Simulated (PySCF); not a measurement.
# CrH6S6 (-2): ligand-field states

Wanted: ligand-field states for CrH6S6 (-2).

Computed with PySCF 2.14.0 and routines of our own; the level stands in each step. Atoms count from 0.

### 1 The system as given

13 atoms, charge -2, states of the metal's open shell are computed; geometry from: model geometry, bond lengths from ionic radii.

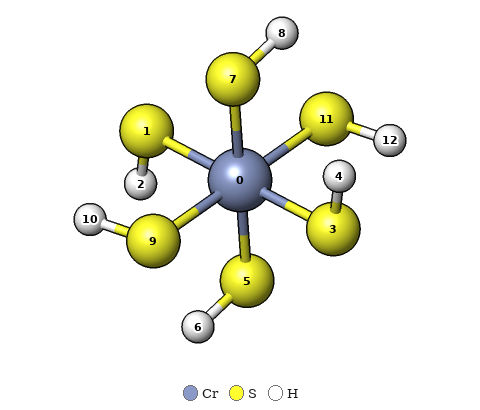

The starting geometry (chromium light blue, sulfur yellow, hydrogen white); sticks join atoms by distance alone.

### 2 Ligand-field states: state-averaged CASSCF in water

Job settings and geometry (Å):

```
{"job": {"kind": "lf", "basis": {"metal": "x2c-TZVPall", "ligand": "x2c-SVPall"}, "nevpt": true, "solvent": "water"}, "charge": -2, "metal": "Cr", "open_shell": "d2"}
Cr     0.000000     0.000000     0.000000
S      0.000000     0.000000     2.290000
H      1.320000     0.000000     2.540000
S      0.000000     0.000000    -2.290000
H     -1.320000     0.000000    -2.540000
S      2.290000     0.000000     0.000000
H      2.540000     1.320000     0.000000
S     -2.290000     0.000000     0.000000
H     -2.540000    -1.320000     0.000000
S      0.000000     2.290000     0.000000
H      0.000000     2.540000     1.320000
S     -0.000000    -2.290000     0.000000
H     -0.000000    -2.540000    -1.320000
```

Method: state-averaged CASSCF of the metal d shell, SC-NEVPT2 on the averaged canonical orbitals, state-interaction spin-orbit coupling.

The run is started by

```bash
OMP_NUM_THREADS=1 python lf_run.py task.json out
```

The driver reads the jobs from task.json and runs them one after another.

Standard output:

```text
basis functions 186, electrons 128, active (2e, 5o)
stage 1: DIIS on the effective Fock matrix, level shift 0.30
cycle   1  E = -3442.4157329803  dE = -3.442e+03  max|g| = 1.183e+00
cycle   2  E = -3441.8166854938  dE =  5.990e-01  max|g| = 9.771e-01
cycle   3  E = -3443.4323807271  dE = -1.616e+00  max|g| = 9.875e-01
cycle   4  E = -3440.7523032112  dE =  2.680e+00  max|g| = 1.831e+00
cycle   5  E = -3436.1196588337  dE =  4.633e+00  max|g| = 2.892e+00
cycle   6  E = -3432.7756026855  dE =  3.344e+00  max|g| = 3.510e+00
cycle   7  E = -3432.3091016443  dE =  4.665e-01  max|g| = 3.528e+00
cycle   8  E = -3432.6159436162  dE = -3.068e-01  max|g| = 3.442e+00
cycle   9  E = -3433.0405234668  dE = -4.246e-01  max|g| = 3.298e+00
cycle  10  E = -3433.2199208510  dE = -1.794e-01  max|g| = 3.288e+00
cycle  11  E = -3433.2748292578  dE = -5.491e-02  max|g| = 3.262e+00
cycle  12  E = -3434.1501508655  dE = -8.753e-01  max|g| = 2.593e+00
cycle  13  E = -3435.2024214943  dE = -1.052e+00  max|g| = 2.210e+00
cycle  14  E = -3443.1675148472  dE = -7.965e+00  max|g| = 8.834e-01
cycle  15  E = -3442.9842269265  dE =  1.833e-01  max|g| = 8.676e-01
stage 2: quasi-Newton rotations from the point of smallest gradient
cycle  17  E = -3443.6745867804  dE = -6.904e-01  max|g| = 2.635e-01
cycle  18  E = -3443.8756707249  dE = -2.011e-01  max|g| = 1.917e-01
cycle  19  E = -3444.0090539586  dE = -1.334e-01  max|g| = 1.057e-01
cycle  20  E = -3444.0093246039  dE = -2.706e-04  max|g| = 2.397e-01
cycle  23  E = -3444.0614340090  dE = -5.211e-02  max|g| = 6.767e-02
cycle  24  E = -3444.0707518772  dE = -9.318e-03  max|g| = 2.640e-02
cycle  25  E = -3444.0728538648  dE = -2.102e-03  max|g| = 1.081e-02
cycle  26  E = -3444.0732807042  dE = -4.268e-04  max|g| = 3.903e-03
cycle  27  E = -3444.0733872901  dE = -1.066e-04  max|g| = 2.174e-03
cycle  28  E = -3444.0734115276  dE = -2.424e-05  max|g| = 1.260e-03
cycle  29  E = -3444.0734177402  dE = -6.213e-06  max|g| = 4.223e-04
cycle  30  E = -3444.0734189474  dE = -1.207e-06  max|g| = 1.735e-04
cycle  31  E = -3444.0734192091  dE = -2.617e-07  max|g| = 8.982e-05
cycle  32  E = -3444.0734192790  dE = -6.996e-08  max|g| = 6.446e-05
cycle  33  E = -3444.0734192969  dE = -1.788e-08  max|g| = 3.358e-05
cycle  34  E = -3444.0734193006  dE = -3.648e-09  max|g| = 1.122e-05
cycle  35  E = -3444.0734193013  dE = -7.713e-10  max|g| = 4.469e-06
converged average energy = -3444.0734193013

 mult deg   label        CASSCF/cm-1   NEVPT2/cm-1
   3   2   3Eg                 0.0           0.0
   3   1   3Ag                -9.0          61.8
   1   2   1Eg             13322.0       11255.5
   1   2   1Eg             13836.0       11324.1
   1   1   1Ag             13490.2       11329.9
   1   1   1Ag             30647.4       25295.6
   3   1   3Ag             20887.7       29800.1
   3   2   3Eg             20997.7       29891.9
   3   1   3Ag             30979.5       35927.3
   3   2   3Eg             31243.1       36105.4
   1   1   1Ag             32751.3       39022.3
   1   2   1Eg             32800.9       39077.8
   1   1   1Ag             35830.1       41589.4
   1   2   1Eg             35953.0       41720.5
   3   1   3Ag             47491.3       57320.9
   1   2   1Eg             58317.0       63714.5
   1   1   1Ag             71682.9       69378.9

spin-orbit levels / cm-1
      0.00  x1  3Eg 1.00
      0.03  x1  3Eg 1.00
     32.72  x1  3Eg 0.60 3Ag 0.40
     32.75  x1  3Eg 0.60 3Ag 0.40
     48.51  x1  3Ag 0.61 3Eg 0.39
    317.01  x1  3Eg 1.00
    345.05  x2  3Ag 0.60 3Eg 0.40
    485.45  x1  3Eg 0.61 3Ag 0.39
  11415.57  x2  1Eg 1.00
  11487.97  x2  1Eg 1.00
  11489.99  x1  1Ag 1.00
  25456.32  x1  1Ag 1.00
  29890.51  x1  3Ag 0.58 3Eg 0.42
  29933.83  x2  3Ag 0.81 3Eg 0.19
  29990.31  x1  3Eg 1.00
  30060.29  x1  3Eg 0.58 3Ag 0.42
  30083.17  x2  3Eg 0.81 3Ag 0.19
  30118.71  x2  3Eg 1.00
  35997.79  x1  3Ag 0.67 3Eg 0.33
  36052.89  x2  3Ag 0.85 3Eg 0.15
  36177.42  x1  3Eg 1.00
  36263.08  x1  3Eg 0.67 3Ag 0.33
  36305.94  x1  3Eg 0.85 3Ag 0.15
  36305.95  x1  3Eg 0.85 3Ag 0.15
  36356.86  x1  3Eg 1.00
  36356.88  x1  3Eg 1.00
  39193.30  x1  1Ag 1.00
  39248.49  x2  1Eg 1.00
  41755.44  x1  1Ag 1.00
  41886.56  x2  1Eg 1.00
```

Run time: 33 s. Hardware: 1 thread of Arm Neoverse V1, shared host; peak memory 0.52 GiB.

Warnings kept with the result: strongly covalent, metal-shell active space is small for this complex.

From this job:

```tsv
quantity	value
spin-orbit constant ζ	219 cm⁻¹
```

Powder susceptibility:

```tsv
T (K)	χT (cm³ K/mol)	μ(eff)
2	0.102	0.90
5	0.120	0.98
10	0.149	1.09
20	0.195	1.25
30	0.229	1.35
50	0.285	1.51
75	0.353	1.68
100	0.419	1.83
150	0.543	2.08
200	0.651	2.28
250	0.740	2.43
300	0.812	2.55
```

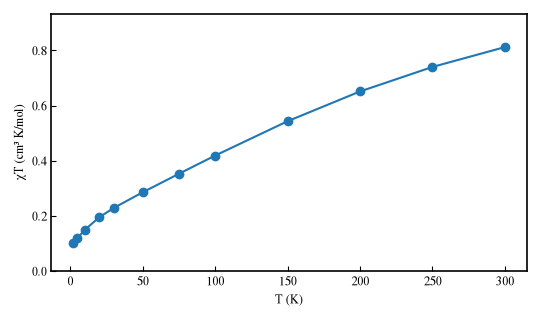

χT against temperature.

### 3 Ligand-field states: state-averaged CASSCF (bond length × 0.92) in water

Job settings and geometry (Å):

```
{"job": {"kind": "lf", "basis": {"metal": "x2c-TZVPall", "ligand": "x2c-SVPall"}, "nevpt": true, "solvent": "water", "reuse": true}, "charge": -2, "metal": "Cr", "open_shell": "d2"}
Cr     0.000000     0.000000     0.000000
S      0.000000     0.000000     2.106800
H      1.320000     0.000000     2.356800
S      0.000000     0.000000    -2.106800
H     -1.320000     0.000000    -2.356800
S      2.106800     0.000000     0.000000
H      2.356800     1.320000     0.000000
S     -2.106800     0.000000     0.000000
H     -2.356800    -1.320000     0.000000
S      0.000000     2.106800     0.000000
H      0.000000     2.356800     1.320000
S     -0.000000    -2.106800     0.000000
H     -0.000000    -2.356800    -1.320000
```

Method: state-averaged CASSCF of the metal d shell, SC-NEVPT2 on the averaged canonical orbitals, state-interaction spin-orbit coupling.

Standard output:

```text
basis functions 186, electrons 128, active (2e, 5o)
start from the orbitals of the previous structure
stage 1: DIIS on the effective Fock matrix, level shift 0.30
cycle   1  E = -3435.2453217985  dE = -3.435e+03  max|g| = 7.354e+00
cycle   2  E = -3439.6741029438  dE = -4.429e+00  max|g| = 1.795e+00
cycle   3  E = -3439.3512526837  dE =  3.229e-01  max|g| = 2.278e+00
cycle   4  E = -3443.5658493281  dE = -4.215e+00  max|g| = 4.083e-01
cycle   5  E = -3443.6550665232  dE = -8.922e-02  max|g| = 4.983e-01
cycle   6  E = -3443.7152522058  dE = -6.019e-02  max|g| = 4.062e-01
cycle   7  E = -3443.8505089516  dE = -1.353e-01  max|g| = 1.172e-01
cycle   8  E = -3443.8705306241  dE = -2.002e-02  max|g| = 8.366e-02
cycle   9  E = -3443.8748783339  dE = -4.348e-03  max|g| = 5.811e-02
cycle  10  E = -3443.8783403576  dE = -3.462e-03  max|g| = 4.315e-02
cycle  11  E = -3443.8697270634  dE =  8.613e-03  max|g| = 1.025e-01
cycle  12  E = -3443.8276592817  dE =  4.207e-02  max|g| = 2.280e-01
cycle  13  E = -3443.6453227104  dE =  1.823e-01  max|g| = 5.713e-01
cycle  14  E = -3443.2523323869  dE =  3.930e-01  max|g| = 1.027e+00
cycle  15  E = -3442.6777945133  dE =  5.745e-01  max|g| = 1.204e+00
stage 2: quasi-Newton rotations from the point of smallest gradient
cycle  18  E = -3443.8802548425  dE = -1.914e-03  max|g| = 1.352e-02
cycle  19  E = -3443.8808344366  dE = -5.796e-04  max|g| = 4.939e-03
cycle  20  E = -3443.8809095255  dE = -7.509e-05  max|g| = 2.373e-03
cycle  21  E = -3443.8809215537  dE = -1.203e-05  max|g| = 6.679e-04
cycle  22  E = -3443.8809232579  dE = -1.704e-06  max|g| = 2.643e-04
cycle  23  E = -3443.8809235354  dE = -2.775e-07  max|g| = 1.023e-04
cycle  24  E = -3443.8809235727  dE = -3.727e-08  max|g| = 2.559e-05
cycle  25  E = -3443.8809235782  dE = -5.461e-09  max|g| = 1.123e-05
cycle  26  E = -3443.8809235789  dE = -7.167e-10  max|g| = 6.037e-06
converged average energy = -3443.8809235789

 mult deg   label        CASSCF/cm-1   NEVPT2/cm-1
   3   2   3Eg                 0.0           0.0
   3   1   3Ag               -48.3          88.3
   1   2   1Eg             11786.1        9891.1
   1   1   1Ag             11996.4        9905.1
   1   2   1Eg             12434.6       10143.5
   1   1   1Ag             28268.0       22266.8
   3   1   3Ag             29148.3       36731.6
   3   2   3Eg             29237.6       36778.2
   3   1   3Ag             38356.1       42408.3
   3   2   3Eg             38514.6       42449.3
   1   1   1Ag             39704.9       45021.0
   1   2   1Eg             39789.9       45081.5
   1   1   1Ag             42969.0       47505.9
   1   2   1Eg             43089.9       47585.6
   3   1   3Ag             62630.6       71625.5
   1   2   1Eg             72882.3       78280.2
   1   1   1Ag             84597.0       84133.6

spin-orbit levels / cm-1
      0.00  x2  3Eg 1.00
     42.14  x2  3Eg 0.66 3Ag 0.34
     62.99  x1  3Ag 0.57 3Eg 0.43
    280.06  x1  3Eg 1.00
    325.44  x2  3Ag 0.66 3Eg 0.34
    441.01  x1  3Eg 0.57 3Ag 0.43
  10033.91  x2  1Eg 1.00
  10048.08  x1  1Ag 1.00
  10288.31  x2  1Eg 1.00
  22410.80  x1  1Ag 1.00
  36789.80  x1  3Eg 0.54 3Ag 0.46
  36837.65  x2  3Ag 0.70 3Eg 0.30
  36861.17  x1  3Eg 1.00
  36944.81  x1  3Ag 0.54 3Eg 0.46
  36956.32  x2  3Eg 0.70 3Ag 0.30
  36979.78  x2  3Eg 1.00
  42422.55  x1  3Eg 0.58 3Ag 0.42
  42492.91  x2  3Ag 0.63 3Eg 0.37
  42514.95  x1  3Eg 1.00
  42636.38  x1  3Ag 0.58 3Eg 0.42
  42650.79  x2  3Eg 0.66 3Ag 0.34
  42669.22  x2  3Eg 0.97 3Ag 0.03
  45173.63  x1  1Ag 1.00
  45233.73  x2  1Eg 1.00
  47652.39  x1  1Ag 1.00
  47732.10  x2  1Eg 1.00
  71772.55  x1  3Ag 1.00
  71772.57  x2  3Ag 1.00
  78426.50  x2  1Eg 1.00
  84280.56  x1  1Ag 1.00
```

Wall time 23 s (1 thread of Arm Neoverse V1, shared host); peak memory 0.53 GiB.

Warnings kept with the result: strongly covalent, metal-shell active space is small for this complex.

From this job:

```tsv
quantity	value
spin-orbit constant ζ	203 cm⁻¹
```

Powder susceptibility:

```tsv
T (K)	χT (cm³ K/mol)	μ(eff)
2	0.124	0.99
20	0.230	1.36
100	0.474	1.95
300	0.847	2.60
```

### 4 Ligand-field states: state-averaged CASSCF (bond length × 0.95) in water

Job settings and geometry (Å):

```
{"job": {"kind": "lf", "basis": {"metal": "x2c-TZVPall", "ligand": "x2c-SVPall"}, "nevpt": true, "solvent": "water", "reuse": true}, "charge": -2, "metal": "Cr", "open_shell": "d2"}
Cr     0.000000     0.000000     0.000000
S      0.000000     0.000000     2.175500
H      1.320000     0.000000     2.425500
S      0.000000     0.000000    -2.175500
H     -1.320000     0.000000    -2.425500
S      2.175500     0.000000     0.000000
H      2.425500     1.320000     0.000000
S     -2.175500     0.000000     0.000000
H     -2.425500    -1.320000     0.000000
S      0.000000     2.175500     0.000000
H      0.000000     2.425500     1.320000
S     -0.000000    -2.175500     0.000000
H     -0.000000    -2.425500    -1.320000
```

With the program's defaults for keys left out, this is: state-averaged CASSCF of the metal d shell, SC-NEVPT2 on the averaged canonical orbitals, state-interaction spin-orbit coupling.

Standard output:

```text
basis functions 186, electrons 128, active (2e, 5o)
start from the orbitals of the previous structure
stage 1: DIIS on the effective Fock matrix, level shift 0.30
cycle   1  E = -3442.0779837230  dE = -3.442e+03  max|g| = 3.076e+00
cycle   2  E = -3443.8884950922  dE = -1.811e+00  max|g| = 3.012e-01
cycle   3  E = -3443.9646652044  dE = -7.617e-02  max|g| = 7.197e-02
cycle   4  E = -3443.9214831882  dE =  4.318e-02  max|g| = 2.567e-01
cycle   5  E = -3443.8302164107  dE =  9.127e-02  max|g| = 4.565e-01
cycle   6  E = -3443.2499500576  dE =  5.803e-01  max|g| = 1.240e+00
cycle   7  E = -3441.8588816008  dE =  1.391e+00  max|g| = 2.051e+00
cycle   8  E = -3440.2061650610  dE =  1.653e+00  max|g| = 2.059e+00
cycle   9  E = -3439.1324927739  dE =  1.074e+00  max|g| = 1.873e+00
cycle  10  E = -3439.0794004945  dE =  5.309e-02  max|g| = 2.247e+00
cycle  11  E = -3439.2846274693  dE = -2.052e-01  max|g| = 2.204e+00
cycle  12  E = -3439.6054603356  dE = -3.208e-01  max|g| = 1.939e+00
cycle  13  E = -3439.9180664928  dE = -3.126e-01  max|g| = 2.000e+00
cycle  14  E = -3440.1269617827  dE = -2.089e-01  max|g| = 1.846e+00
cycle  15  E = -3440.0329248505  dE =  9.404e-02  max|g| = 1.841e+00
stage 2: quasi-Newton rotations from the point of smallest gradient
cycle  17  E = -3443.9731745525  dE = -8.509e-03  max|g| = 7.046e-02
cycle  18  E = -3443.9752517033  dE = -2.077e-03  max|g| = 3.915e-02
cycle  19  E = -3443.9774001016  dE = -2.148e-03  max|g| = 2.481e-03
cycle  20  E = -3443.9774123358  dE = -1.223e-05  max|g| = 5.450e-04
cycle  21  E = -3443.9774148796  dE = -2.544e-06  max|g| = 4.176e-04
cycle  22  E = -3443.9774153450  dE = -4.654e-07  max|g| = 1.308e-04
cycle  23  E = -3443.9774154418  dE = -9.682e-08  max|g| = 3.888e-05
cycle  24  E = -3443.9774154526  dE = -1.082e-08  max|g| = 1.364e-05
cycle  25  E = -3443.9774154535  dE = -8.986e-10  max|g| = 4.276e-06
converged average energy = -3443.9774154535

 mult deg   label        CASSCF/cm-1   NEVPT2/cm-1
   3   2   3Eg                 0.0           0.0
   3   1   3Ag               -33.3          69.3
   1   2   1Eg             12477.0       10493.6
   1   1   1Ag             12671.9       10540.2
   1   2   1Eg             13033.8       10669.7
   1   1   1Ag             29417.9       23629.9
   3   1   3Ag             25692.4       33807.3
   3   2   3Eg             25791.0       33876.3
   3   1   3Ag             35307.4       39736.9
   3   2   3Eg             35513.7       39841.3
   1   1   1Ag             36853.1       42575.5
   1   2   1Eg             36925.3       42634.8
   1   1   1Ag             40064.4       45112.6
   1   2   1Eg             40186.6       45213.2
   3   1   3Ag             56220.2       65747.6
   1   2   1Eg             66787.3       72461.0
   1   1   1Ag             79198.8       78424.7

spin-orbit levels / cm-1
      0.00  x2  3Eg 1.00
     35.47  x2  3Eg 0.62 3Ag 0.38
     52.36  x1  3Ag 0.60 3Eg 0.40
    296.09  x1  3Eg 1.00
    329.04  x2  3Ag 0.62 3Eg 0.38
    457.02  x1  3Eg 0.60 3Ag 0.40
  10644.07  x2  1Eg 1.00
  10690.76  x1  1Ag 1.00
  10822.78  x2  1Eg 1.00
  23781.39  x1  1Ag 1.00
  33881.01  x1  3Ag 0.52 3Eg 0.48
  33926.22  x2  3Ag 0.76 3Eg 0.24
  33965.69  x1  3Eg 1.00
  34041.83  x1  3Eg 0.52 3Ag 0.48
  34058.96  x2  3Eg 0.76 3Ag 0.24
  34088.93  x2  3Eg 1.00
  39781.25  x1  3Ag 0.55 3Eg 0.45
  39843.60  x2  3Ag 0.76 3Eg 0.23
  39909.83  x1  3Eg 1.00
  40009.84  x1  3Eg 0.55 3Ag 0.45
  40038.32  x2  3Eg 0.77 3Ag 0.23
  40074.28  x2  3Eg 0.99
  42736.20  x1  1Ag 1.00
  42795.24  x2  1Eg 1.00
  45267.47  x1  1Ag 1.00
  45368.09  x2  1Eg 1.00
  65903.70  x1  3Ag 1.00
  65903.73  x2  3Ag 1.00
  72616.11  x2  1Eg 1.00
  78580.87  x1  1Ag 1.00
```

Run time: 23 s. Hardware: 1 thread of Arm Neoverse V1, shared host; peak memory 0.55 GiB.

Warnings kept with the result: strongly covalent, metal-shell active space is small for this complex.

In short:

```tsv
quantity	value
spin-orbit constant ζ	211 cm⁻¹
```

Powder susceptibility:

```tsv
T (K)	χT (cm³ K/mol)	μ(eff)
2	0.114	0.96
20	0.215	1.31
100	0.448	1.89
300	0.832	2.58
```

### 5 Ligand-field states: state-averaged CASSCF (bond length × 0.98) in water

Job settings and geometry (Å):

```
{"job": {"kind": "lf", "basis": {"metal": "x2c-TZVPall", "ligand": "x2c-SVPall"}, "nevpt": true, "solvent": "water", "reuse": true}, "charge": -2, "metal": "Cr", "open_shell": "d2"}
Cr     0.000000     0.000000     0.000000
S      0.000000     0.000000     2.244200
H      1.320000     0.000000     2.494200
S      0.000000     0.000000    -2.244200
H     -1.320000     0.000000    -2.494200
S      2.244200     0.000000     0.000000
H      2.494200     1.320000     0.000000
S     -2.244200     0.000000     0.000000
H     -2.494200    -1.320000     0.000000
S      0.000000     2.244200     0.000000
H      0.000000     2.494200     1.320000
S     -0.000000    -2.244200     0.000000
H     -0.000000    -2.494200    -1.320000
```

With the program's defaults for keys left out, this is: state-averaged CASSCF of the metal d shell, SC-NEVPT2 on the averaged canonical orbitals, state-interaction spin-orbit coupling.

Standard output:

```text
basis functions 186, electrons 128, active (2e, 5o)
start from the orbitals of the previous structure
stage 1: DIIS on the effective Fock matrix, level shift 0.30
cycle   1  E = -3442.6251180348  dE = -3.443e+03  max|g| = 2.734e+00
cycle   2  E = -3443.9734670468  dE = -1.348e+00  max|g| = 2.686e-01
cycle   3  E = -3444.0310481346  dE = -5.758e-02  max|g| = 7.363e-02
cycle   4  E = -3443.9963368222  dE =  3.471e-02  max|g| = 2.148e-01
cycle   5  E = -3443.9313675446  dE =  6.497e-02  max|g| = 1.712e-01
cycle   6  E = -3443.6914244460  dE =  2.399e-01  max|g| = 5.232e-01
cycle   7  E = -3442.5286019815  dE =  1.163e+00  max|g| = 1.653e+00
cycle   8  E = -3440.6706502817  dE =  1.858e+00  max|g| = 2.150e+00
cycle   9  E = -3439.4174923682  dE =  1.253e+00  max|g| = 2.380e+00
cycle  10  E = -3439.3392263605  dE =  7.827e-02  max|g| = 2.154e+00
cycle  11  E = -3439.2737977548  dE =  6.543e-02  max|g| = 2.170e+00
cycle  12  E = -3439.4118108078  dE = -1.380e-01  max|g| = 2.109e+00
cycle  13  E = -3439.6692400537  dE = -2.574e-01  max|g| = 1.978e+00
cycle  14  E = -3439.5696167082  dE =  9.962e-02  max|g| = 2.621e+00
cycle  15  E = -3439.5041626699  dE =  6.545e-02  max|g| = 2.715e+00
stage 2: quasi-Newton rotations from the point of smallest gradient
cycle  17  E = -3444.0364195867  dE = -5.371e-03  max|g| = 9.303e-02
cycle  18  E = -3444.0425338909  dE = -6.114e-03  max|g| = 3.063e-02
cycle  19  E = -3444.0431936304  dE = -6.597e-04  max|g| = 3.438e-03
cycle  20  E = -3444.0432285334  dE = -3.490e-05  max|g| = 1.673e-03
cycle  21  E = -3444.0432482361  dE = -1.970e-05  max|g| = 7.347e-04
cycle  22  E = -3444.0432494603  dE = -1.224e-06  max|g| = 2.151e-04
cycle  23  E = -3444.0432496416  dE = -1.813e-07  max|g| = 3.880e-05
cycle  24  E = -3444.0432496507  dE = -9.083e-09  max|g| = 2.499e-05
cycle  25  E = -3444.0432496531  dE = -2.412e-09  max|g| = 1.350e-05
cycle  26  E = -3444.0432496538  dE = -6.903e-10  max|g| = 5.196e-06
converged average energy = -3444.0432496538

 mult deg   label        CASSCF/cm-1   NEVPT2/cm-1
   3   2   3Eg                 0.0           0.0
   3   1   3Ag               -18.2          60.5
   1   2   1Eg             13022.9       10979.9
   1   1   1Ag             13201.7       11044.9
   1   2   1Eg             13541.5       11094.5
   1   1   1Ag             30242.1       24706.1
   3   1   3Ag             22672.8       31259.1
   3   2   3Eg             22778.6       31343.3
   3   1   3Ag             32600.7       37338.4
   3   2   3Eg             32843.8       37490.9
   1   1   1Ag             34293.8       40347.1
   1   2   1Eg             34352.6       40403.7
   1   1   1Ag             37432.5       42910.2
   1   2   1Eg             37555.4       43026.7
   3   1   3Ag             50697.8       60460.0
   1   2   1Eg             61453.8       67042.9
   1   1   1Ag             74464.5       72897.0

spin-orbit levels / cm-1
      0.00  x2  3Eg 1.00
     32.13  x2  3Eg 0.60 3Ag 0.40
     47.43  x1  3Ag 0.61 3Eg 0.39
    309.39  x1  3Eg 1.00
    336.75  x2  3Ag 0.60 3Eg 0.40
    473.48  x1  3Eg 0.61 3Ag 0.39
  11136.55  x2  1Eg 1.00
  11201.68  x1  1Ag 1.00
  11254.43  x2  1Eg 1.00
  24863.63  x1  1Ag 1.00
  31343.75  x1  3Ag 0.56 3Eg 0.44
  31387.59  x2  3Ag 0.79 3Eg 0.21
  31438.33  x1  3Eg 1.00
  31510.26  x1  3Eg 0.56 3Ag 0.44
  31531.21  x2  3Eg 0.79 3Ag 0.21
  31564.98  x2  3Eg 1.00
  37400.67  x1  3Ag 0.63 3Eg 0.37
  37457.90  x2  3Ag 0.83 3Eg 0.17
  37561.64  x1  3Eg 1.00
  37651.14  x1  3Eg 0.63 3Ag 0.36
  37689.32  x2  3Eg 0.83 3Ag 0.17
  37735.48  x2  3Eg 1.00
  40514.38  x1  1Ag 1.00
  40570.78  x2  1Eg 1.00
  43072.16  x1  1Ag 1.00
  43188.66  x2  1Eg 1.00
  60623.92  x1  3Ag 1.00
  60623.98  x2  3Ag 1.00
  67205.43  x2  1Eg 1.00
  73061.00  x1  1Ag 1.00
```

Wall time 24 s (1 thread of Arm Neoverse V1, shared host); peak memory 0.52 GiB.

Warnings kept with the result: strongly covalent, metal-shell active space is small for this complex.

In short:

```tsv
quantity	value
spin-orbit constant ζ	216 cm⁻¹
```

Powder susceptibility:

```tsv
T (K)	χT (cm³ K/mol)	μ(eff)
2	0.106	0.92
20	0.202	1.27
100	0.428	1.85
300	0.819	2.56
```

(Part 1 of 2 ends here.)
